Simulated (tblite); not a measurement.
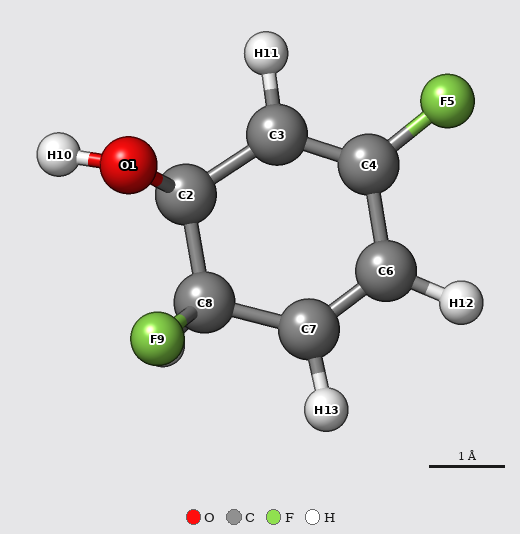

Fig. 1: The structure as given in the input (ball-and-stick view, seen at a tilt; atoms are numbered from 1 in the order of the input). Bond lengths as drawn: C–C 1.30 to 1.48 Å, C–F 1.36 to 1.42 Å, C–H 1.10 to 1.14 Å, C–O 1.39 Å and H–O 0.99 Å.

**Geometry relaxation of C₆H₅F₂O (part 1 of 2)**

C₆H₅F₂O, multiplicity 2, computed with GFN2-xTB geometry optimisation, gas phase (tblite 0.8.0).

It belongs to a series of runs on one base structure; here: H added to aryl C.

Input:
```
{"job": {"kind": "relax", "xc": "GFN2-xTB", "basis": "xTB"}, "charge": 0, "multiplicity": 2}
O     -1.767900     1.230300     0.656200
C     -0.834600     0.851300    -0.304000
C      0.509700     1.255400     0.125200
C      1.554400     0.513000     0.313400
F      2.756200     1.011000     0.721600
C      1.402400    -0.921100     0.107100
C      0.236700    -1.361600    -0.270300
C     -0.977200    -0.606700    -0.507700
F     -2.009900    -1.110000     0.321100
H     -2.525900     1.698000     0.218400
H      0.654600     2.340200     0.293800
H      2.231200    -1.624700     0.255100
H      0.172000    -2.461900    -0.404800
H     -1.402400    -0.813600    -1.547300
```

The first line tells a small driver script what to run in tblite; the rest is the geometry in Å.

Launch command:
```bash
OMP_NUM_THREADS=1 python <driver script> task.json out
```

Log:
```
step      E/eV     max force
  0    -783.51186    4.935
  1    -784.02380    2.700
  2    -784.22859    1.844
  3    -784.49138    1.319
  4    -784.59626    0.984
  5    -784.67493    0.895
  6    -784.75294    0.880
  7    -784.85398    0.939
  8    -784.92099    0.755
  9    -784.97871    0.894
 10    -785.03152    0.693
 11    -785.08538    1.219
 12    -785.15767    0.744
 13    -785.20438    0.430
 14    -785.23759    0.542
 15    -785.26431    0.634
 16    -785.28693    0.661
 17    -785.30090    0.294
 18    -785.31393    0.219
 19    -785.32246    0.269
 20    -785.33331    0.244
 21    -785.33851    0.176
 22    -785.34319    0.177
 23    -785.34705    0.163
 24    -785.35002    0.202
 25    -785.35169    0.149
 26    -785.35277    0.085
 27    -785.35366    0.063
 28    -785.35420    0.042
 29    -785.35447    0.035
 30    -785.35468    0.040
 31    -785.35496    0.049
 32    -785.35526    0.045
 33    -785.35552    0.034
 34    -785.35572    0.034
 35    -785.35589    0.033
 36    -785.35606    0.037
 37    -785.35620    0.034
 38    -785.35631    0.037
 39    -785.35642    0.036
 40    -785.35657    0.039
 41    -785.35676    0.050
 42    -785.35695    0.040
 43    -785.35709    0.028
 44    -785.35720    0.026
 45    -785.35733    0.036
 46    -785.35750    0.049
 47    -785.35768    0.046
 48    -785.35783    0.032
 49    -785.35795    0.033
 50    -785.35806    0.026
 51    -785.35818    0.028
 52    -785.35828    0.026
 53    -785.35837    0.026
 54    -785.35847    0.027
 55    -785.35860    0.037
 56    -785.35873    0.034
 57    -785.35885    0.025
 58    -785.35894    0.024
 59    -785.35902    0.022
 60    -785.35908    0.024
 61    -785.35914    0.017
 62    -785.35919    0.015
 63    -785.35923    0.016
 64    -785.35926    0.014
 65    -785.35928    0.011
 66    -785.35930    0.014
 67    -785.35932    0.016
 68    -785.35935    0.016
 69    -785.35937    0.013
 70    -785.35939    0.009
```

Trajectory as extended XYZ (Å, eV, eV/Å), 34 of the 71 frames kept, from step=0 to step=70:
```
14
Properties=species:S:1:pos:R:3:forces:R:3 step=0 energy=-783.51186
O    -1.7679    1.2303    0.6562   -0.9170   2.0590  -1.4610
C    -0.8346    0.8513   -0.3040    1.5040  -0.2620   3.1630
C     0.5097    1.2554    0.1252   -2.9430   3.8350  -0.9920
C     1.5544    0.5130    0.3134    2.6320  -2.8610   0.0340
F     2.7562    1.0110    0.7216   -0.6570  -0.2680  -0.2570
C     1.4024   -0.9211    0.1071    2.4470   1.0260   0.7890
C     0.2367   -1.3616   -0.2703   -0.5570  -3.0390  -0.7700
C    -0.9772   -0.6067   -0.5077   -1.8020  -0.5680  -1.6390
F    -2.0099   -1.1100    0.3211    0.3510  -0.0010  -0.3250
H    -2.5259    1.6980    0.2184    0.5780  -0.6300   0.6110
H     0.6546    2.3402    0.2938   -0.4110  -0.5480   0.1140
H     2.2312   -1.6247    0.2551   -0.2990   0.5920   0.0720
H     0.1720   -2.4619   -0.4048   -0.3570   0.7250   0.0270
H    -1.4024   -0.8136   -1.5473    0.4320  -0.0600   0.6330
14
Properties=species:S:1:pos:R:3:forces:R:3 step=2 energy=-784.22859
O    -1.7788    1.2797    0.6262    0.4070   1.0510   0.0150
C    -0.7983    0.8399   -0.2174    0.1700  -0.8760   1.6140
C     0.4737    1.3045    0.1037    0.9630  -0.1910  -0.0350
C     1.5785    0.4735    0.3020   -0.5310   0.4670  -0.6060
F     2.7460    1.0063    0.7167   -0.2330  -0.1430  -0.1990
C     1.4323   -0.9092    0.1162   -0.1850  -0.2460  -0.1420
C     0.2431   -1.4065   -0.2832    0.1070   0.0230  -0.3140
C    -1.0066   -0.6216   -0.5383    0.5800  -0.1150   0.3450
F    -2.0042   -1.1106    0.3127   -0.0630  -0.1130  -0.2030
H    -2.5275    1.6901    0.2234   -0.8890   0.1740  -0.5840
H     0.6442    2.3427    0.3011   -0.2960   0.3610   0.3100
H     2.2308   -1.6137    0.2595    0.2830   0.1610   0.2310
H     0.1616   -2.4603   -0.4060   -0.2290  -0.5530  -0.0790
H    -1.3954   -0.8151   -1.5388   -0.0860   0.0000  -0.3530
14
Properties=species:S:1:pos:R:3:forces:R:3 step=4 energy=-784.59626
O    -1.7657    1.3913    0.6086    0.1360   0.8080   0.0710
C    -0.7596    0.7792   -0.0591   -0.6480   0.1520  -0.2140
C     0.4982    1.3197    0.0881   -0.3350   0.2930   0.4070
C     1.5680    0.4720    0.2549    0.6460  -0.1930  -0.0810
F     2.7279    0.9941    0.6991    0.1330  -0.1150  -0.2420
C     1.4280   -0.9187    0.1072    0.5680  -0.0040  -0.0620
C     0.2624   -1.4314   -0.3097   -0.7140  -0.6150  -0.2820
C    -0.9868   -0.6378   -0.5329    0.2400   0.2020   0.5530
F    -2.0076   -1.1224    0.2941   -0.1790  -0.3960  -0.0800
H    -2.5814    1.6892    0.1866    0.0570  -0.5480  -0.4590
H     0.6182    2.3713    0.3277   -0.1530  -0.2260   0.1130
H     2.2528   -1.5961    0.2792    0.0730   0.2530   0.1210
H     0.1397   -2.4989   -0.4125    0.0110  -0.0240  -0.0280
H    -1.3948   -0.8120   -1.5534    0.1640   0.4120   0.1840
14
Properties=species:S:1:pos:R:3:forces:R:3 step=6 energy=-784.75294
O    -1.7545    1.5020    0.5966   -0.0570   0.1940  -0.4880
C    -0.7673    0.7664    0.0154   -0.0970   0.7950  -0.3650
C     0.4888    1.3277    0.1045    0.0740  -0.6510   0.4320
C     1.5873    0.4617    0.2219   -0.5570   0.1290  -0.0610
F     2.7331    0.9824    0.6755    0.4070  -0.0460  -0.1940
C     1.4349   -0.9290    0.0892    0.0680  -0.0470  -0.2160
C     0.2577   -1.4637   -0.3294    0.1580   0.1850   0.3240
C    -0.9710   -0.6363   -0.5004   -0.5270   0.0550   0.1460
F    -2.0214   -1.1547    0.2795   -0.0800  -0.3360  -0.0220
H    -2.6024    1.6505    0.1412    0.3120  -0.6470  -0.0990
H     0.5956    2.3768    0.3502   -0.0430  -0.2280   0.1040
H     2.2736   -1.5745    0.2975    0.0640   0.0560  -0.0280
H     0.1272   -2.5284   -0.4189    0.0010  -0.0230  -0.0480
H    -1.3823   -0.7814   -1.5449    0.2770   0.5660   0.5140
14
Properties=species:S:1:pos:R:3:forces:R:3 step=8 energy=-784.92099
O    -1.7534    1.6041    0.5588   -0.0250  -0.2600  -0.7080
C    -0.7925    0.8041    0.0269    0.5410  -0.0070   0.1810
C     0.4770    1.3085    0.1548    0.3820  -0.5030   0.0570
C     1.5935    0.4531    0.2008   -0.6530   0.1390   0.1670
F     2.7597    0.9666    0.6371    0.0370  -0.1110  -0.2950
C     1.4451   -0.9386    0.0586   -0.1160   0.0270  -0.0070
C     0.2518   -1.4783   -0.3235    0.2330   0.4730   0.4850
C    -0.9830   -0.6242   -0.4510   -0.3450  -0.0410  -0.1430
F    -2.0407   -1.2068    0.2676    0.0570   0.0090   0.0520
H    -2.5950    1.5695    0.0941   -0.2620  -0.3270  -0.0050
H     0.5755    2.3564    0.3750    0.1250   0.0310   0.2130
H     2.2961   -1.5531    0.3095    0.0000  -0.0920  -0.2450
H     0.1192   -2.5488   -0.4267   -0.0440   0.2840   0.0130
H    -1.3540   -0.7128   -1.5042    0.0690   0.3790   0.2350
14
Properties=species:S:1:pos:R:3:forces:R:3 step=11 energy=-785.08538
O    -1.7594    1.6966    0.4041   -0.6520  -0.6550  -0.7950
C    -0.7772    0.8181    0.0721   -0.4040  -0.3430   0.2720
C     0.4919    1.2776    0.2270   -0.3450   0.7010   0.0440
C     1.5749    0.4376    0.2092    0.8910  -0.1590   0.2760
F     2.7874    0.9299    0.5414    0.0330   0.0650  -0.1500
C     1.4533   -0.9433    0.0334    0.1400   0.0100   0.4090
C     0.2425   -1.4549   -0.2631   -0.5790  -0.3340  -0.1850
C    -1.0089   -0.6073   -0.3917    0.6310   0.0820   0.1290
F    -2.0585   -1.2626    0.2614    0.0170   0.3670   0.0450
H    -2.6241    1.4186    0.0364    0.4140   0.0380   0.3540
H     0.5734    2.3277    0.4385    0.2870   0.1310   0.1830
H     2.3211   -1.5388    0.2822   -0.1250  -0.1400  -0.4040
H     0.1029   -2.5204   -0.4300   -0.0570   0.3210   0.1480
H    -1.3202   -0.5793   -1.4430   -0.2500  -0.0840  -0.3260
14
Properties=species:S:1:pos:R:3:forces:R:3 step=13 energy=-785.20438
O    -1.7775    1.6808    0.2845   -0.2270  -0.0450  -0.1630
C    -0.7693    0.7981    0.1032   -0.1890   0.3300   0.0540
C     0.4957    1.2846    0.2551   -0.1530   0.0950   0.1800
C     1.5854    0.4299    0.2400    0.2260   0.1700   0.0970
F     2.8053    0.9209    0.4907    0.3320   0.2250   0.0320
C     1.4504   -0.9421    0.0518   -0.0310  -0.0260   0.2540
C     0.2244   -1.4366   -0.2273    0.0970  -0.2380  -0.3030
C    -0.9955   -0.5986   -0.3757    0.0880   0.0650  -0.0880
F    -2.0609   -1.2522    0.2681   -0.0510   0.3570  -0.0040
H    -2.6477    1.3443    0.0317    0.0890  -0.2520   0.0670
H     0.6005    2.3282    0.4789    0.1410   0.1600   0.0920
H     2.3201   -1.5524    0.2327   -0.0760  -0.1760  -0.2590
H     0.0924   -2.4781   -0.4206   -0.1410  -0.4020   0.0600
H    -1.3240   -0.5272   -1.4351   -0.1040  -0.2620  -0.0180
14
Properties=species:S:1:pos:R:3:forces:R:3 step=15 energy=-785.26431
O    -1.8022    1.6801    0.1882   -0.2450  -0.2100  -0.0030
C    -0.7720    0.8023    0.1298    0.1340   0.5750  -0.2310
C     0.4944    1.2950    0.2910    0.2760  -0.2210   0.2410
C     1.6030    0.4346    0.2672   -0.3170   0.1810   0.0330
F     2.8399    0.9285    0.4537   -0.0600   0.0940   0.0530
C     1.4468   -0.9419    0.0798   -0.0810  -0.0020  -0.0710
C     0.2197   -1.4383   -0.2214    0.3950   0.0650  -0.1170
C    -0.9815   -0.5869   -0.3678   -0.3080   0.0330  -0.1390
F    -2.0675   -1.2222    0.2724   -0.0390   0.2640   0.0090
H    -2.6669    1.2652    0.0276    0.3150  -0.0930   0.0910
H     0.6278    2.3384    0.5161    0.0010   0.0630   0.0290
H     2.3155   -1.5731    0.1802   -0.0690  -0.0720  -0.0770
H     0.0744   -2.4774   -0.4103   -0.0730  -0.4180   0.0200
H    -1.3320   -0.5047   -1.4288    0.0690  -0.2590   0.1610
14
Properties=species:S:1:pos:R:3:forces:R:3 step=17 energy=-785.30090
O    -1.8175    1.6712    0.1736    0.0760   0.1460   0.0630
C    -0.7692    0.8236    0.1119    0.2160   0.0070  -0.2000
C     0.4986    1.2995    0.3116    0.1360   0.0270   0.0960
C     1.6063    0.4432    0.2825   -0.1760  -0.1440  -0.0220
F     2.8501    0.9416    0.4526   -0.2860  -0.0240   0.0570
C     1.4455   -0.9398    0.0926   -0.0560   0.0260  -0.2450
C     0.2274   -1.4431   -0.2340   -0.0040   0.0530   0.0050
C    -0.9812   -0.5800   -0.3745    0.0140  -0.0020  -0.0190
F    -2.0715   -1.1896    0.2773   -0.0360   0.1800   0.0930
H    -2.6662    1.2349    0.0340    0.0250  -0.2380   0.0190
H     0.6410    2.3458    0.5246   -0.0220   0.0300   0.0670
H     2.3060   -1.5871    0.1565    0.0010   0.0320   0.0320
H     0.0669   -2.4968   -0.4036    0.0450   0.0620   0.0510
H    -1.3370   -0.5237   -1.4274    0.0660  -0.1550   0.0020
14
Properties=species:S:1:pos:R:3:forces:R:3 step=19 energy=-785.32246
O    -1.8192    1.6728    0.1770    0.0970  -0.0970  -0.0630
C    -0.7560    0.8382    0.0834   -0.2030  -0.1180   0.0250
C     0.5054    1.3019    0.3259   -0.1400   0.2110  -0.0900
C     1.5976    0.4398    0.2879    0.1290  -0.1240  -0.0550
F     2.8353    0.9461    0.4597   -0.0950  -0.0490   0.0890
C     1.4437   -0.9392    0.0809    0.0130  -0.0280  -0.1310
C     0.2280   -1.4430   -0.2406   -0.2080  -0.0640   0.0270
C    -0.9808   -0.5764   -0.3793    0.1550   0.0550   0.0160
F    -2.0756   -1.1625    0.2866    0.0070   0.1700   0.1150
H    -2.6587    1.2088    0.0401    0.1630  -0.0870   0.0430
H     0.6452    2.3502    0.5307    0.0230   0.0090   0.1180
H     2.3007   -1.5902    0.1500    0.0330   0.0590   0.0150
H     0.0682   -2.5015   -0.3973    0.0350   0.1570   0.0310
H    -1.3345   -0.5456   -1.4272   -0.0090  -0.0930  -0.1410
14
Properties=species:S:1:pos:R:3:forces:R:3 step=21 energy=-785.33851
O    -1.8176    1.6625    0.1684   -0.0420  -0.0800  -0.0970
C    -0.7474    0.8437    0.0620   -0.1570   0.0180   0.0780
C     0.5057    1.3125    0.3314   -0.0290  -0.0170  -0.1670
C     1.5915    0.4354    0.2932    0.0130   0.0650  -0.1170
F     2.8204    0.9501    0.4728    0.1140  -0.0700   0.1130
C     1.4406   -0.9401    0.0680   -0.0050   0.0340  -0.0220
C     0.2210   -1.4427   -0.2434    0.0080   0.0090   0.0830
C    -0.9729   -0.5704   -0.3894   -0.0780   0.0100  -0.0230
F    -2.0777   -1.1162    0.3046    0.0290   0.0820   0.0650
H    -2.6478    1.1743    0.0524    0.1580  -0.0180   0.0360
H     0.6557    2.3590    0.5468   -0.0210  -0.0830   0.1060
H     2.2948   -1.5939    0.1369    0.0550   0.0670   0.0150
H     0.0690   -2.4980   -0.3881   -0.0420  -0.0260  -0.0320
H    -1.3361   -0.5767   -1.4377   -0.0030   0.0080  -0.0370
14
Properties=species:S:1:pos:R:3:forces:R:3 step=23 energy=-785.34705
O    -1.8185    1.6584    0.1541   -0.0630   0.0290  -0.0360
C    -0.7494    0.8443    0.0606    0.0790   0.0830  -0.0670
C     0.5030    1.3166    0.3228    0.1180  -0.0970  -0.0580
C     1.5905    0.4367    0.2864   -0.0370   0.0870  -0.1030
F     2.8199    0.9446    0.4845    0.0770  -0.0530   0.0850
C     1.4399   -0.9385    0.0589   -0.0400   0.0550   0.0260
C     0.2158   -1.4421   -0.2376    0.1110   0.0390   0.0220
C    -0.9732   -0.5669   -0.3933   -0.1000  -0.0370   0.0050
F    -2.0776   -1.0902    0.3181   -0.0210  -0.0080   0.0090
H    -2.6359    1.1516    0.0576   -0.0330  -0.0330   0.0200
H     0.6585    2.3567    0.5648   -0.0530  -0.0810   0.0470
H     2.2968   -1.5891    0.1316    0.0240   0.0590   0.0020
H     0.0659   -2.4956   -0.3859   -0.0590  -0.0800  -0.0250
H    -1.3363   -0.5870   -1.4448   -0.0040   0.0370   0.0740
14
Properties=species:S:1:pos:R:3:forces:R:3 step=25 energy=-785.35169
O    -1.8228    1.6592    0.1426    0.0610   0.0310  -0.0090
C    -0.7492    0.8493    0.0550    0.0540  -0.0120  -0.1000
C     0.5046    1.3155    0.3156    0.0600   0.0290   0.0100
C     1.5920    0.4403    0.2757    0.0520  -0.0130  -0.0360
F     2.8242    0.9364    0.4948    0.0020  -0.0250   0.0490
C     1.4395   -0.9349    0.0534   -0.0150   0.0060   0.0230
C     0.2148   -1.4416   -0.2326    0.0050  -0.0110  -0.0500
C    -0.9774   -0.5656   -0.3916    0.0450  -0.0130   0.0250
F    -2.0796   -1.0787    0.3264   -0.0290  -0.0300  -0.0130
H    -2.6284    1.1351    0.0594   -0.1450  -0.0300   0.0160
H     0.6561    2.3489    0.5793   -0.0280   0.0100   0.0140
H     2.3004   -1.5806    0.1298   -0.0010   0.0380  -0.0110
H     0.0610   -2.4967   -0.3863   -0.0240   0.0100   0.0150
H    -1.3357   -0.5870   -1.4436   -0.0360   0.0110   0.0660
14
Properties=species:S:1:pos:R:3:forces:R:3 step=28 energy=-785.35420
O    -1.8229    1.6553    0.1382    0.0230   0.0040  -0.0260
C    -0.7439    0.8512    0.0419   -0.0340  -0.0160   0.0120
C     0.5092    1.3172    0.3110   -0.0230   0.0290  -0.0070
C     1.5960    0.4419    0.2689    0.0010  -0.0050   0.0260
F     2.8267    0.9316    0.5069    0.0130  -0.0180   0.0270
C     1.4383   -0.9332    0.0533    0.0160  -0.0070  -0.0280
C     0.2153   -1.4420   -0.2359   -0.0110  -0.0050  -0.0120
C    -0.9757   -0.5662   -0.3914    0.0060   0.0060  -0.0110
F    -2.0817   -1.0738    0.3294    0.0260  -0.0110   0.0030
H    -2.6330    1.1309    0.0653    0.0020   0.0100   0.0200
H     0.6534    2.3484    0.5855   -0.0020   0.0270  -0.0070
H     2.3011   -1.5746    0.1277    0.0220  -0.0100  -0.0010
H     0.0571   -2.4970   -0.3844    0.0010   0.0030   0.0150
H    -1.3406   -0.5901   -1.4386   -0.0400  -0.0060  -0.0100
14
Properties=species:S:1:pos:R:3:forces:R:3 step=30 energy=-785.35468
O    -1.8210    1.6543    0.1380   -0.0250   0.0180  -0.0250
C    -0.7434    0.8497    0.0403    0.0030   0.0240   0.0030
C     0.5093    1.3193    0.3075    0.0040  -0.0200   0.0100
C     1.5964    0.4423    0.2680   -0.0230   0.0080   0.0270
F     2.8270    0.9294    0.5133    0.0000  -0.0150   0.0160
C     1.4387   -0.9332    0.0515    0.0050   0.0070  -0.0220
C     0.2155   -1.4424   -0.2382    0.0250   0.0130  -0.0010
C    -0.9748   -0.5668   -0.3933   -0.0250  -0.0020  -0.0130
F    -2.0801   -1.0730    0.3304    0.0220  -0.0210   0.0130
H    -2.6344    1.1335    0.0687    0.0300   0.0080   0.0170
H     0.6521    2.3505    0.5855   -0.0060  -0.0010  -0.0200
H     2.3024   -1.5735    0.1282    0.0090  -0.0090  -0.0030
H     0.0564   -2.4973   -0.3832    0.0030  -0.0130   0.0070
H    -1.3447   -0.5932   -1.4390   -0.0230   0.0040  -0.0070
14
Properties=species:S:1:pos:R:3:forces:R:3 step=32 energy=-785.35526
O    -1.8201    1.6560    0.1345   -0.0370   0.0110  -0.0220
C    -0.7435    0.8499    0.0380    0.0210   0.0260  -0.0110
C     0.5091    1.3207    0.3055    0.0160  -0.0370   0.0210
C     1.5959    0.4427    0.2699   -0.0060  -0.0060   0.0020
F     2.8276    0.9251    0.5214   -0.0210   0.0010   0.0110
C     1.4402   -0.9327    0.0473   -0.0120   0.0070   0.0130
C     0.2165   -1.4422   -0.2412    0.0200   0.0140  -0.0120
C    -0.9752   -0.5671   -0.3956   -0.0100  -0.0030  -0.0020
F    -2.0765   -1.0749    0.3328    0.0100  -0.0200   0.0230
H    -2.6343    1.1353    0.0734    0.0330   0.0100   0.0120
H     0.6501    2.3525    0.5842   -0.0040  -0.0230  -0.0240
H     2.3050   -1.5728    0.1280   -0.0210   0.0100  -0.0130
H     0.0560   -2.4980   -0.3809    0.0100   0.0020  -0.0030
H    -1.3516   -0.5951   -1.4395    0.0020   0.0080   0.0060
14
Properties=species:S:1:pos:R:3:forces:R:3 step=34 energy=-785.35572
O    -1.8208    1.6585    0.1278    0.0090   0.0000  -0.0180
C    -0.7433    0.8518    0.0345   -0.0050  -0.0090   0.0010
C     0.5093    1.3199    0.3070   -0.0040  -0.0080   0.0040
C     1.5957    0.4422    0.2730    0.0100  -0.0110  -0.0150
F     2.8277    0.9216    0.5273   -0.0190   0.0190   0.0150
C     1.4411   -0.9320    0.0448   -0.0160  -0.0050   0.0300
C     0.2176   -1.4409   -0.2439   -0.0120   0.0010  -0.0230
C    -0.9759   -0.5668   -0.3966    0.0110   0.0020   0.0090
F    -2.0728   -1.0779    0.3364    0.0090  -0.0030   0.0220
H    -2.6330    1.1345    0.0773    0.0110   0.0070   0.0040
H     0.6490    2.3526    0.5823    0.0050  -0.0160  -0.0110
H     2.3058   -1.5722    0.1257   -0.0230   0.0100  -0.0140
H     0.0563   -2.4975   -0.3789    0.0120   0.0140  -0.0150
H    -1.3573   -0.5944   -1.4388    0.0120  -0.0010   0.0100
```

Cost: the GFN2-xTB geometry optimisation behind this (14 atoms in its input) took 0.39 s of wall time on one thread of Arm Neoverse V1, with a peak memory of 0.16 GiB. The host was shared with other jobs, which can slow a run.
